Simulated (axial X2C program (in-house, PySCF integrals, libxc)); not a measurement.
**Run report: BhSi, relativistic diatomic calculation**

- system: BhSi, single determinant with M_S = 3/2 and |Λ| = 0.
- method: PBE0, spin-free X2C-1e, Bh dyall-cv3z, Si dyall-v3z (cores contracted) (axial X2C program (in-house, PySCF integrals, libxc))

What the run reported:

- outcome: not converged in a step after the SCF shown
- largest ⟨S²⟩ along the curve: 4.36
- hardware: 1 thread of INTEL XEON PLATINUM @ 2.30GHz (Emerald Rapids), 24 GiB of memory available, shared host
- wall time: 11 s
- peak memory: 0.75 GiB

Diagnosis:

The SCF whose log is shown converged, but a later step did not. The run therefore gave no full result. ⟨S²⟩ reaches 4.36 where a pure state of this multiplicity has 3.75, so the determinant is spin-contaminated.

The input:
```
{"zs": [107, 14], "q": 0, "bas": ["dyall-cv3z", "dyall-v3z"], "levels": ["PBE0", "HF", "LDA"], "cc": true, "r0": 2.57, "thr": -1.0, "nmax": 90, "npts": 10, "nst": 2, "ntry": 6}
```

The line is the task of a batch: nuclear charges, charge, bases, the levels to run, a first guess of the distance and further settings. This report covers PBE0 without spin-orbit coupling. The log is that of the reference distance 2.259 Å, started from orbitals converged before.

Launched within a batch (the task file carries these settings):
```bash
python <driver script> task.json out
```

Output:
```
spin-free X2C-1e  PBE0
basis functions 267  fitting functions 1240  grid points 5079
iter        total energy     max residual
   1     -41854.750794310     4.03e-05
   2     -41854.750794336     1.58e-05
   3     -41854.750794342     1.99e-05
converged
one-electron -57162.84935489  Coulomb 15631.03535703  exact exchange -165.22327435  xc functional -508.62430653  nuclear repulsion 350.91078440
```

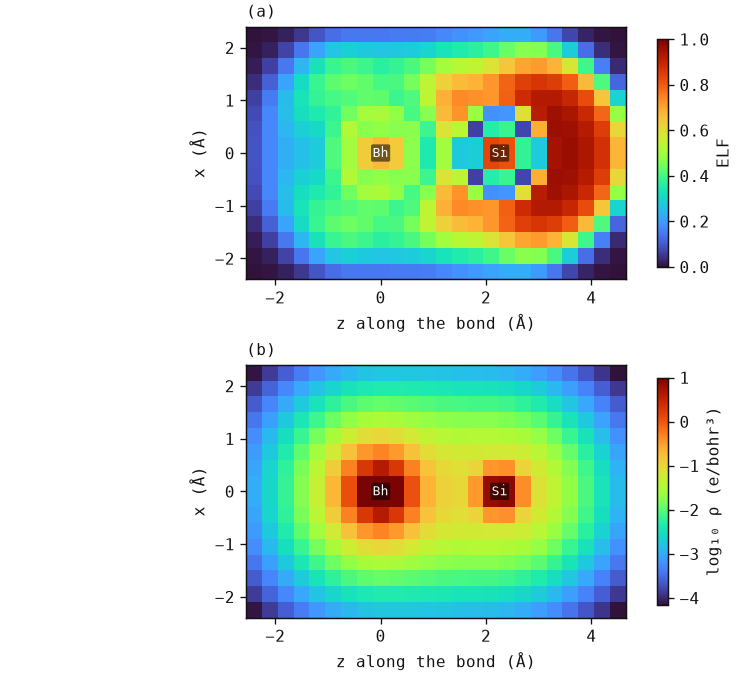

Fig. 1: (a) electron localisation function; (b) electron density on a logarithmic scale, in a plane that holds the axis, at 2.26 Å, on points 0.3 Å apart (one half computed, the other mirrored); the structure near the nuclei is finer than these points.

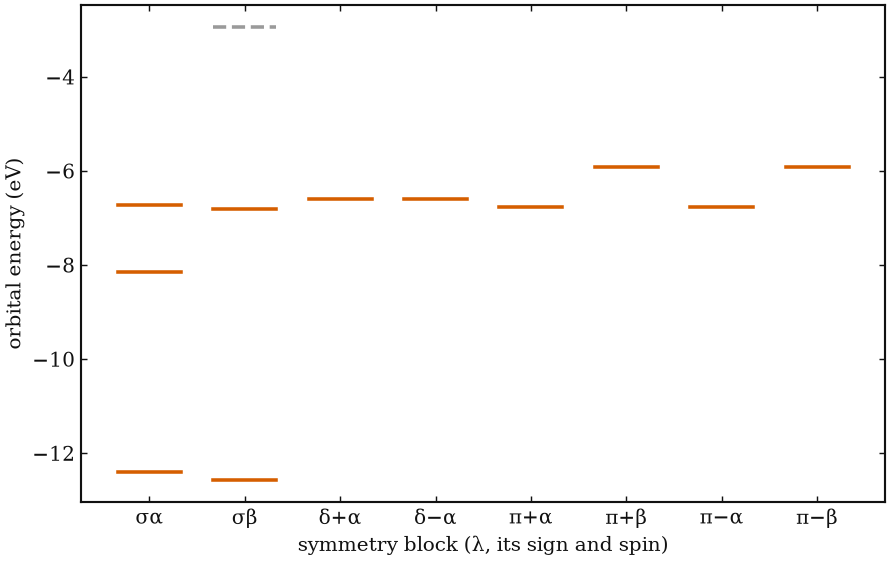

Fig. 2: Orbital energies near the frontier at 2.26 Å, filled (solid) and empty (dashed); a label such as π−α means λ = −1 and α spin. The highest filled orbital (π−β; 50 % Bh d, 40 % Si p) lies at −5.91 eV, the lowest empty one (σβ; 48 % Bh d, 32 % Bh s) at −2.95 eV.
